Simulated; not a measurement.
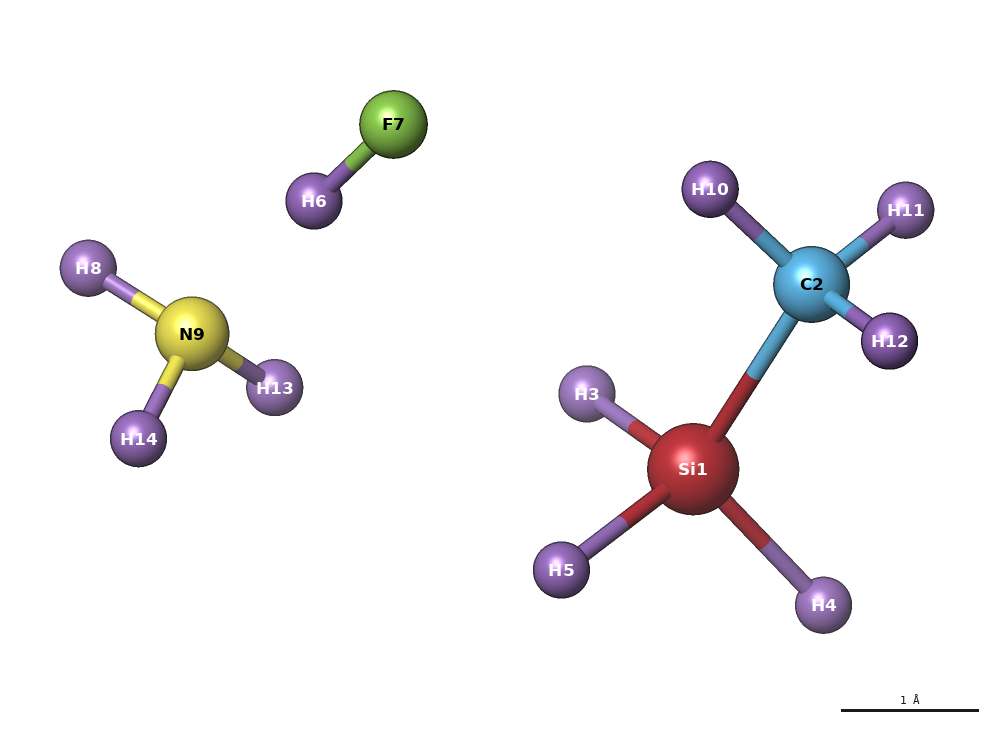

The geometry was computed by an optimisation with PBE0-D4/def2-TZVP.

Which hydrogen bonds does the structure hold? Count O, N, F, S and Cl donors.

```json
{"D–H···A": "F7–H6···N9", "D–H (Å)": "0.97", "H···A (Å)": "1.61", "angle (°)": "177", "kind": "intermolecular"}
```

Timing: the PBE0-D4/def2-TZVP run behind this (14 atoms in its input) took 1.9 min of wall time on 8 threads of Intel Xeon Platinum 8375C. The host was shared with other jobs. The program was a development build.
